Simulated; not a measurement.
## Run report: BH5O2, molecular dynamics (part 1 of 3)

- system: BH5O2
- method: RKS LDA/def2-SVP

It belongs to a series of runs on one base structure; here: dynamics from the highest image of the converged band. Figures and captions count atoms from 1; the log counts them from 0 in places.

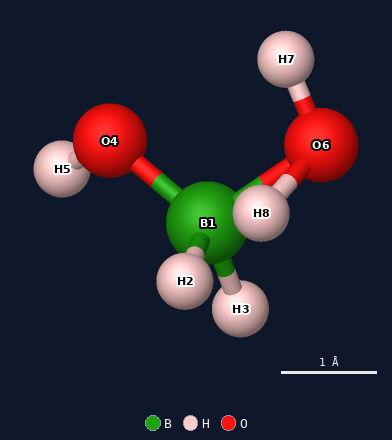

The structure as given in the input (ball-and-stick view, seen at a tilt; atoms are numbered from 1 in the order of the input). Bond lengths as drawn: B–H 1.22 to 1.40 Å, B–O 1.38 to 1.56 Å and H–O 0.97 to 1.23 Å.

Input file:
```yaml
crystal:
  periodic: [false, false, false]
  atoms:
    - { symbol: B, position_ang: [-0.15262, 0.216771, 0.123528] }
    - { symbol: H, position_ang: [0.03959, -0.163911, 1.453643] }
    - { symbol: H, position_ang: [0.869569, -0.12088, -0.459273] }
    - { symbol: O, position_ang: [-1.405648, -0.16126, -0.322371] }
    - { symbol: H, position_ang: [-1.363923, -0.844193, -1.011795] }
    - { symbol: O, position_ang: [-0.178507, 1.731433, 0.499533] }
    - { symbol: H, position_ang: [-1.133183, 1.959886, 0.449443] }
    - { symbol: H, position_ang: [-0.076576, 0.911754, 1.412192] }
basis:
  gaussian: { orbitals: def2-SVP }
hamiltonian:
  xc: lda
md:
  timestep: 0.5
  n_steps: 200
  ensemble: nve
  temperature: 300.0
  initial_velocities: maxwell_boltzmann
  seed: 9314
```

Launch command:
```bash
dft run input.yaml --threads 1 --pin off --max-ram 2048MiB --backend cpu --events-out ev --progress --plain --runs-dir out
```

What the program printed:
```
Engine: dft, aarch64-unknown-linux-gnu
Functional definition: SPW92
  exchange = slater_x
  correlation = pw_c
730 factors; their error is unknown
mean field evaluation 1: about -4802.9363 eV, gradient 6.3e1 eV
mean field evaluation 2: about -4777.6327 eV, gradient 1.3e2 eV
mean field evaluation 4: about -4810.2696 eV, gradient 5.1e0 eV
mean field evaluation 8: about -4810.3097 eV, gradient 1.5e-1 eV
mean field -4810.30974214 eV, -176.7756224785 hartree, gradient 3.8e-5 eV, S^2 0.000000; 0 other end points of the search recorded, 0 dependent functions left out
the calculation of the forces begins
reference -4810.30976962 eV, -176.7756234885 hartree; 13, 13 occupied and 54, 54 virtual orbitals, 730 factors
md step     0: t =     0.00 fs  T =   300.0 K  F+E_penalty+E_count = -4810.30974214 eV  E_kin = 0.232668 eV  conserved = -4810.07707414 eV  (25 SCF iters)
these checks for a lower state are left out or cut short: starts, cluster_reference, orbital_swaps, neighbouring_geometries, increment
730 factors; their error is unknown
mean field evaluation 16: about -4810.3221 eV, gradient 1.2e0 eV
mean field -4810.30338521 eV, -176.7753888658 hartree, gradient 1.2e-5 eV, S^2 0.000000; 0 other end points of the search recorded, 0 dependent functions left out
the calculation of the forces begins
reference -4810.30341257 eV, -176.7753898713 hartree; 13, 13 occupied and 54, 54 virtual orbitals, 730 factors
md step     1: t =     0.50 fs  T =   291.9 K  F+E_penalty+E_count = -4810.30338521 eV  E_kin = 0.226398 eV  conserved = -4810.07698741 eV  (30 SCF iters)
[... from here on the SCF iterations and repeated set-up lines of each step are left out, up to the last step ...]
md step     2: t =     1.00 fs  T =   269.8 K  F+E_penalty+E_count = -4810.28579895 eV  E_kin = 0.209228 eV  conserved = -4810.07657101 eV  (30 SCF iters)
md step     3: t =     1.50 fs  T =   242.0 K  F+E_penalty+E_count = -4810.26366550 eV  E_kin = 0.187657 eV  conserved = -4810.07600891 eV  (31 SCF iters)
md step     4: t =     2.00 fs  T =   219.3 K  F+E_penalty+E_count = -4810.24568198 eV  E_kin = 0.170042 eV  conserved = -4810.07564015 eV  (31 SCF iters)
md step     5: t =     2.50 fs  T =   208.6 K  F+E_penalty+E_count = -4810.23748440 eV  E_kin = 0.161780 eV  conserved = -4810.07570444 eV  (30 SCF iters)
md step     6: t =     3.00 fs  T =   208.9 K  F+E_penalty+E_count = -4810.23814502 eV  E_kin = 0.162022 eV  conserved = -4810.07612324 eV  (30 SCF iters)
md step     7: t =     3.50 fs  T =   212.4 K  F+E_penalty+E_count = -4810.24130389 eV  E_kin = 0.164724 eV  conserved = -4810.07657989 eV  (29 SCF iters)
md step     8: t =     4.00 fs  T =   210.2 K  F+E_penalty+E_count = -4810.23982725 eV  E_kin = 0.163031 eV  conserved = -4810.07679664 eV  (30 SCF iters)
md step     9: t =     4.50 fs  T =   197.7 K  F+E_penalty+E_count = -4810.23005524 eV  E_kin = 0.153351 eV  conserved = -4810.07670418 eV  (30 SCF iters)
md step    10: t =     5.00 fs  T =   176.2 K  F+E_penalty+E_count = -4810.21305651 eV  E_kin = 0.136653 eV  conserved = -4810.07640392 eV  (30 SCF iters)
md step    11: t =     5.50 fs  T =   151.1 K  F+E_penalty+E_count = -4810.19324397 eV  E_kin = 0.117194 eV  conserved = -4810.07604974 eV  (30 SCF iters)
md step    12: t =     6.00 fs  T =   129.3 K  F+E_penalty+E_count = -4810.17604194 eV  E_kin = 0.100276 eV  conserved = -4810.07576583 eV  (30 SCF iters)
md step    13: t =     6.50 fs  T =   116.4 K  F+E_penalty+E_count = -4810.16588919 eV  E_kin = 0.090264 eV  conserved = -4810.07562472 eV  (30 SCF iters)
md step    14: t =     7.00 fs  T =   115.2 K  F+E_penalty+E_count = -4810.16501324 eV  E_kin = 0.089358 eV  conserved = -4810.07565476 eV  (30 SCF iters)
md step    15: t =     7.50 fs  T =   125.2 K  F+E_penalty+E_count = -4810.17293073 eV  E_kin = 0.097081 eV  conserved = -4810.07584973 eV  (30 SCF iters)
md step    16: t =     8.00 fs  T =   142.3 K  F+E_penalty+E_count = -4810.18655797 eV  E_kin = 0.110391 eV  conserved = -4810.07616717 eV  (25 SCF iters)
md step    17: t =     8.50 fs  T =   160.4 K  F+E_penalty+E_count = -4810.20094815 eV  E_kin = 0.124430 eV  conserved = -4810.07651835 eV  (30 SCF iters)
md step    18: t =     9.00 fs  T =   172.8 K  F+E_penalty+E_count = -4810.21076970 eV  E_kin = 0.134003 eV  conserved = -4810.07676655 eV  (30 SCF iters)
md step    19: t =     9.50 fs  T =   175.0 K  F+E_penalty+E_count = -4810.21247587 eV  E_kin = 0.135713 eV  conserved = -4810.07676324 eV  (30 SCF iters)
md step    20: t =    10.00 fs  T =   167.7 K  F+E_penalty+E_count = -4810.20651388 eV  E_kin = 0.130068 eV  conserved = -4810.07644550 eV  (30 SCF iters)
md step    21: t =    10.50 fs  T =   157.5 K  F+E_penalty+E_count = -4810.19808865 eV  E_kin = 0.122142 eV  conserved = -4810.07594644 eV  (30 SCF iters)
md step    22: t =    11.00 fs  T =   153.9 K  F+E_penalty+E_count = -4810.19496210 eV  E_kin = 0.119381 eV  conserved = -4810.07558152 eV  (30 SCF iters)
md step    23: t =    11.50 fs  T =   163.8 K  F+E_penalty+E_count = -4810.20268823 eV  E_kin = 0.127062 eV  conserved = -4810.07562670 eV  (29 SCF iters)
md step    24: t =    12.00 fs  T =   186.3 K  F+E_penalty+E_count = -4810.22057003 eV  E_kin = 0.144503 eV  conserved = -4810.07606706 eV  (30 SCF iters)
md step    25: t =    12.50 fs  T =   213.1 K  F+E_penalty+E_count = -4810.24188343 eV  E_kin = 0.165276 eV  conserved = -4810.07660764 eV  (30 SCF iters)
md step    26: t =    13.00 fs  T =   233.7 K  F+E_penalty+E_count = -4810.25820955 eV  E_kin = 0.181274 eV  conserved = -4810.07693512 eV  (28 SCF iters)
md step    27: t =    13.50 fs  T =   241.4 K  F+E_penalty+E_count = -4810.26418558 eV  E_kin = 0.187257 eV  conserved = -4810.07692887 eV  (29 SCF iters)
md step    28: t =    14.00 fs  T =   235.8 K  F+E_penalty+E_count = -4810.25952559 eV  E_kin = 0.182863 eV  conserved = -4810.07666236 eV  (30 SCF iters)
md step    29: t =    14.50 fs  T =   221.5 K  F+E_penalty+E_count = -4810.24809157 eV  E_kin = 0.171802 eV  conserved = -4810.07628918 eV  (30 SCF iters)
md step    30: t =    15.00 fs  T =   205.8 K  F+E_penalty+E_count = -4810.23559535 eV  E_kin = 0.159647 eV  conserved = -4810.07594860 eV  (30 SCF iters)
md step    31: t =    15.50 fs  T =   195.5 K  F+E_penalty+E_count = -4810.22738683 eV  E_kin = 0.151656 eV  conserved = -4810.07573112 eV  (30 SCF iters)
md step    32: t =    16.00 fs  T =   195.0 K  F+E_penalty+E_count = -4810.22694888 eV  E_kin = 0.151268 eV  conserved = -4810.07568084 eV  (29 SCF iters)
md step    33: t =    16.50 fs  T =   205.4 K  F+E_penalty+E_count = -4810.23514049 eV  E_kin = 0.159336 eV  conserved = -4810.07580474 eV  (25 SCF iters)
md step    34: t =    17.00 fs  T =   224.4 K  F+E_penalty+E_count = -4810.25008366 eV  E_kin = 0.174010 eV  conserved = -4810.07607332 eV  (29 SCF iters)
md step    35: t =    17.50 fs  T =   246.6 K  F+E_penalty+E_count = -4810.26768691 eV  E_kin = 0.191276 eV  conserved = -4810.07641137 eV  (29 SCF iters)
md step    36: t =    18.00 fs  T =   265.9 K  F+E_penalty+E_count = -4810.28291563 eV  E_kin = 0.206224 eV  conserved = -4810.07669165 eV  (29 SCF iters)
md step    37: t =    18.50 fs  T =   277.3 K  F+E_penalty+E_count = -4810.29183608 eV  E_kin = 0.215078 eV  conserved = -4810.07675858 eV  (29 SCF iters)
md step    38: t =    19.00 fs  T =   280.4 K  F+E_penalty+E_count = -4810.29397431 eV  E_kin = 0.217464 eV  conserved = -4810.07651020 eV  (29 SCF iters)
md step    39: t =    19.50 fs  T =   280.7 K  F+E_penalty+E_count = -4810.29370123 eV  E_kin = 0.217686 eV  conserved = -4810.07601557 eV  (29 SCF iters)
md step    40: t =    20.00 fs  T =   288.1 K  F+E_penalty+E_count = -4810.29896783 eV  E_kin = 0.223416 eV  conserved = -4810.07555208 eV  (28 SCF iters)
md step    41: t =    20.50 fs  T =   311.5 K  F+E_penalty+E_count = -4810.31703958 eV  E_kin = 0.241599 eV  conserved = -4810.07544021 eV  (28 SCF iters)
md step    42: t =    21.00 fs  T =   353.3 K  F+E_penalty+E_count = -4810.34975125 eV  E_kin = 0.273978 eV  conserved = -4810.07577315 eV  (28 SCF iters)
md step    43: t =    21.50 fs  T =   407.2 K  F+E_penalty+E_count = -4810.39213368 eV  E_kin = 0.315797 eV  conserved = -4810.07633673 eV  (28 SCF iters)
md step    44: t =    22.00 fs  T =   462.5 K  F+E_penalty+E_count = -4810.43554165 eV  E_kin = 0.358728 eV  conserved = -4810.07681357 eV  (27 SCF iters)
md step    45: t =    22.50 fs  T =   509.8 K  F+E_penalty+E_count = -4810.47242551 eV  E_kin = 0.395404 eV  conserved = -4810.07702130 eV  (28 SCF iters)
md step    46: t =    23.00 fs  T =   544.5 K  F+E_penalty+E_count = -4810.49927161 eV  E_kin = 0.422308 eV  conserved = -4810.07696368 eV  (28 SCF iters)
md step    47: t =    23.50 fs  T =   567.4 K  F+E_penalty+E_count = -4810.51676880 eV  E_kin = 0.440029 eV  conserved = -4810.07673997 eV  (28 SCF iters)
md step    48: t =    24.00 fs  T =   582.7 K  F+E_penalty+E_count = -4810.52837831 eV  E_kin = 0.451921 eV  conserved = -4810.07645707 eV  (29 SCF iters)
md step    49: t =    24.50 fs  T =   596.3 K  F+E_penalty+E_count = -4810.53863343 eV  E_kin = 0.462434 eV  conserved = -4810.07619903 eV  (28 SCF iters)
md step    50: t =    25.00 fs  T =   613.4 K  F+E_penalty+E_count = -4810.55172465 eV  E_kin = 0.475693 eV  conserved = -4810.07603131 eV  (28 SCF iters)
md step    51: t =    25.50 fs  T =   637.5 K  F+E_penalty+E_count = -4810.57039339 eV  E_kin = 0.494389 eV  conserved = -4810.07600441 eV  (25 SCF iters)
md step    52: t =    26.00 fs  T =   669.1 K  F+E_penalty+E_count = -4810.59511038 eV  E_kin = 0.518965 eV  conserved = -4810.07614548 eV  (28 SCF iters)
md step    53: t =    26.50 fs  T =   705.6 K  F+E_penalty+E_count = -4810.62368867 eV  E_kin = 0.547253 eV  conserved = -4810.07643531 eV  (27 SCF iters)
md step    54: t =    27.00 fs  T =   741.2 K  F+E_penalty+E_count = -4810.65166639 eV  E_kin = 0.574881 eV  conserved = -4810.07678541 eV  (27 SCF iters)
md step    55: t =    27.50 fs  T =   769.4 K  F+E_penalty+E_count = -4810.67375421 eV  E_kin = 0.596711 eV  conserved = -4810.07704343 eV  (27 SCF iters)
md step    56: t =    28.00 fs  T =   785.4 K  F+E_penalty+E_count = -4810.68617982 eV  E_kin = 0.609123 eV  conserved = -4810.07705717 eV  (26 SCF iters)
md step    57: t =    28.50 fs  T =   789.3 K  F+E_penalty+E_count = -4810.68890045 eV  E_kin = 0.612111 eV  conserved = -4810.07678948 eV  (27 SCF iters)
md step    58: t =    29.00 fs  T =   786.0 K  F+E_penalty+E_count = -4810.68599706 eV  E_kin = 0.609600 eV  conserved = -4810.07639705 eV  (28 SCF iters)
md step    59: t =    29.50 fs  T =   782.8 K  F+E_penalty+E_count = -4810.68323358 eV  E_kin = 0.607085 eV  conserved = -4810.07614830 eV  (28 SCF iters)
md step    60: t =    30.00 fs  T =   783.8 K  F+E_penalty+E_count = -4810.68409782 eV  E_kin = 0.607897 eV  conserved = -4810.07620130 eV  (28 SCF iters)
md step    61: t =    30.50 fs  T =   787.9 K  F+E_penalty+E_count = -4810.68751629 eV  E_kin = 0.611046 eV  conserved = -4810.07646995 eV  (27 SCF iters)
md step    62: t =    31.00 fs  T =   789.6 K  F+E_penalty+E_count = -4810.68912372 eV  E_kin = 0.612392 eV  conserved = -4810.07673125 eV  (27 SCF iters)
md step    63: t =    31.50 fs  T =   783.7 K  F+E_penalty+E_count = -4810.68459929 eV  E_kin = 0.607774 eV  conserved = -4810.07682489 eV  (27 SCF iters)
md step    64: t =    32.00 fs  T =   767.8 K  F+E_penalty+E_count = -4810.67220934 eV  E_kin = 0.595481 eV  conserved = -4810.07672866 eV  (27 SCF iters)
md step    65: t =    32.50 fs  T =   743.7 K  F+E_penalty+E_count = -4810.65331337 eV  E_kin = 0.576808 eV  conserved = -4810.07650556 eV  (27 SCF iters)
md step    66: t =    33.00 fs  T =   715.9 K  F+E_penalty+E_count = -4810.63146600 eV  E_kin = 0.555229 eV  conserved = -4810.07623671 eV  (27 SCF iters)
md step    67: t =    33.50 fs  T =   690.0 K  F+E_penalty+E_count = -4810.61110566 eV  E_kin = 0.535110 eV  conserved = -4810.07599518 eV  (27 SCF iters)
md step    68: t =    34.00 fs  T =   671.1 K  F+E_penalty+E_count = -4810.59630475 eV  E_kin = 0.520461 eV  conserved = -4810.07584418 eV  (27 SCF iters)
md step    69: t =    34.50 fs  T =   662.6 K  F+E_penalty+E_count = -4810.58968481 eV  E_kin = 0.513851 eV  conserved = -4810.07583430 eV  (27 SCF iters)
md step    70: t =    35.00 fs  T =   664.8 K  F+E_penalty+E_count = -4810.59158466 eV  E_kin = 0.515595 eV  conserved = -4810.07599001 eV  (25 SCF iters)
md step    71: t =    35.50 fs  T =   674.9 K  F+E_penalty+E_count = -4810.59968861 eV  E_kin = 0.523397 eV  conserved = -4810.07629188 eV  (27 SCF iters)
md step    72: t =    36.00 fs  T =   686.9 K  F+E_penalty+E_count = -4810.60938651 eV  E_kin = 0.532726 eV  conserved = -4810.07666031 eV  (26 SCF iters)
md step    73: t =    36.50 fs  T =   693.9 K  F+E_penalty+E_count = -4810.61508020 eV  E_kin = 0.538123 eV  conserved = -4810.07695732 eV  (27 SCF iters)
md step    74: t =    37.00 fs  T =   690.2 K  F+E_penalty+E_count = -4810.61234340 eV  E_kin = 0.535313 eV  conserved = -4810.07703000 eV  (26 SCF iters)
md step    75: t =    37.50 fs  T =   674.9 K  F+E_penalty+E_count = -4810.60020165 eV  E_kin = 0.523395 eV  conserved = -4810.07680645 eV  (26 SCF iters)
md step    76: t =    38.00 fs  T =   652.1 K  F+E_penalty+E_count = -4810.58209833 eV  E_kin = 0.505712 eV  conserved = -4810.07638675 eV  (26 SCF iters)
md step    77: t =    38.50 fs  T =   629.6 K  F+E_penalty+E_count = -4810.56428966 eV  E_kin = 0.488271 eV  conserved = -4810.07601826 eV  (26 SCF iters)
md step    78: t =    39.00 fs  T =   614.1 K  F+E_penalty+E_count = -4810.55217042 eV  E_kin = 0.476257 eV  conserved = -4810.07591349 eV  (26 SCF iters)
md step    79: t =    39.50 fs  T =   607.4 K  F+E_penalty+E_count = -4810.54717175 eV  E_kin = 0.471091 eV  conserved = -4810.07608038 eV  (26 SCF iters)
md step    80: t =    40.00 fs  T =   606.3 K  F+E_penalty+E_count = -4810.54661072 eV  E_kin = 0.470252 eV  conserved = -4810.07635919 eV  (26 SCF iters)
md step    81: t =    40.50 fs  T =   605.3 K  F+E_penalty+E_count = -4810.54601765 eV  E_kin = 0.469425 eV  conserved = -4810.07659294 eV  (26 SCF iters)
md step    82: t =    41.00 fs  T =   599.4 K  F+E_penalty+E_count = -4810.54155556 eV  E_kin = 0.464838 eV  conserved = -4810.07671784 eV  (26 SCF iters)
md step    83: t =    41.50 fs  T =   585.9 K  F+E_penalty+E_count = -4810.53113982 eV  E_kin = 0.454411 eV  conserved = -4810.07672888 eV  (26 SCF iters)
md step    84: t =    42.00 fs  T =   564.7 K  F+E_penalty+E_count = -4810.51459890 eV  E_kin = 0.437965 eV  conserved = -4810.07663403 eV  (26 SCF iters)
md step    85: t =    42.50 fs  T =   537.7 K  F+E_penalty+E_count = -4810.49351242 eV  E_kin = 0.417056 eV  conserved = -4810.07645614 eV  (26 SCF iters)
md step    86: t =    43.00 fs  T =   508.7 K  F+E_penalty+E_count = -4810.47077640 eV  E_kin = 0.394529 eV  conserved = -4810.07624721 eV  (27 SCF iters)
md step    87: t =    43.50 fs  T =   481.8 K  F+E_penalty+E_count = -4810.44973785 eV  E_kin = 0.373657 eV  conserved = -4810.07608135 eV  (27 SCF iters)
md step    88: t =    44.00 fs  T =   460.3 K  F+E_penalty+E_count = -4810.43303177 eV  E_kin = 0.357007 eV  conserved = -4810.07602475 eV  (26 SCF iters)
md step    89: t =    44.50 fs  T =   445.4 K  F+E_penalty+E_count = -4810.42156820 eV  E_kin = 0.345464 eV  conserved = -4810.07610388 eV  (27 SCF iters)
md step    90: t =    45.00 fs  T =   435.7 K  F+E_penalty+E_count = -4810.41416567 eV  E_kin = 0.337884 eV  conserved = -4810.07628166 eV  (24 SCF iters)
md step    91: t =    45.50 fs  T =   427.7 K  F+E_penalty+E_count = -4810.40816143 eV  E_kin = 0.331702 eV  conserved = -4810.07645986 eV  (26 SCF iters)
md step    92: t =    46.00 fs  T =   418.3 K  F+E_penalty+E_count = -4810.40093633 eV  E_kin = 0.324418 eV  conserved = -4810.07651873 eV  (27 SCF iters)
md step    93: t =    46.50 fs  T =   406.6 K  F+E_penalty+E_count = -4810.39170232 eV  E_kin = 0.315306 eV  conserved = -4810.07639596 eV  (27 SCF iters)
md step    94: t =    47.00 fs  T =   394.8 K  F+E_penalty+E_count = -4810.38236056 eV  E_kin = 0.306203 eV  conserved = -4810.07615736 eV  (27 SCF iters)
md step    95: t =    47.50 fs  T =   387.5 K  F+E_penalty+E_count = -4810.37646606 eV  E_kin = 0.300497 eV  conserved = -4810.07596891 eV  (27 SCF iters)
md step    96: t =    48.00 fs  T =   387.9 K  F+E_penalty+E_count = -4810.37677679 eV  E_kin = 0.300816 eV  conserved = -4810.07596071 eV  (27 SCF iters)
md step    97: t =    48.50 fs  T =   396.1 K  F+E_penalty+E_count = -4810.38334231 eV  E_kin = 0.307220 eV  conserved = -4810.07612280 eV  (27 SCF iters)
md step    98: t =    49.00 fs  T =   409.1 K  F+E_penalty+E_count = -4810.39359900 eV  E_kin = 0.317246 eV  conserved = -4810.07635350 eV  (27 SCF iters)
md step    99: t =    49.50 fs  T =   422.0 K  F+E_penalty+E_count = -4810.40384869 eV  E_kin = 0.327281 eV  conserved = -4810.07656773 eV  (27 SCF iters)
md step   100: t =    50.00 fs  T =   430.5 K  F+E_penalty+E_count = -4810.41062585 eV  E_kin = 0.333908 eV  conserved = -4810.07671753 eV  (27 SCF iters)
md step   101: t =    50.50 fs  T =   431.7 K  F+E_penalty+E_count = -4810.41155439 eV  E_kin = 0.334799 eV  conserved = -4810.07675541 eV  (27 SCF iters)
md step   102: t =    51.00 fs  T =   424.8 K  F+E_penalty+E_count = -4810.40609473 eV  E_kin = 0.329451 eV  conserved = -4810.07664375 eV  (27 SCF iters)
md step   103: t =    51.50 fs  T =   412.2 K  F+E_penalty+E_count = -4810.39604965 eV  E_kin = 0.319648 eV  conserved = -4810.07640207 eV  (26 SCF iters)
md step   104: t =    52.00 fs  T =   398.5 K  F+E_penalty+E_count = -4810.38520685 eV  E_kin = 0.309087 eV  conserved = -4810.07611976 eV  (26 SCF iters)
md step   105: t =    52.50 fs  T =   389.4 K  F+E_penalty+E_count = -4810.37795021 eV  E_kin = 0.302034 eV  conserved = -4810.07591624 eV  (26 SCF iters)
md step   106: t =    53.00 fs  T =   388.8 K  F+E_penalty+E_count = -4810.37741951 eV  E_kin = 0.301535 eV  conserved = -4810.07588475 eV  (26 SCF iters)
md step   107: t =    53.50 fs  T =   397.2 K  F+E_penalty+E_count = -4810.38407779 eV  E_kin = 0.308027 eV  conserved = -4810.07605036 eV  (26 SCF iters)
md step   108: t =    54.00 fs  T =   411.3 K  F+E_penalty+E_count = -4810.39533149 eV  E_kin = 0.318974 eV  conserved = -4810.07635731 eV  (24 SCF iters)
```

Timing: the LDA/def2-SVP dynamics run behind this (8 atoms in its input) needed 2.8 min on one thread of Arm Neoverse V1, with a peak memory of 0.1 GiB. The host was shared, so the time is rough. The program was a development build.
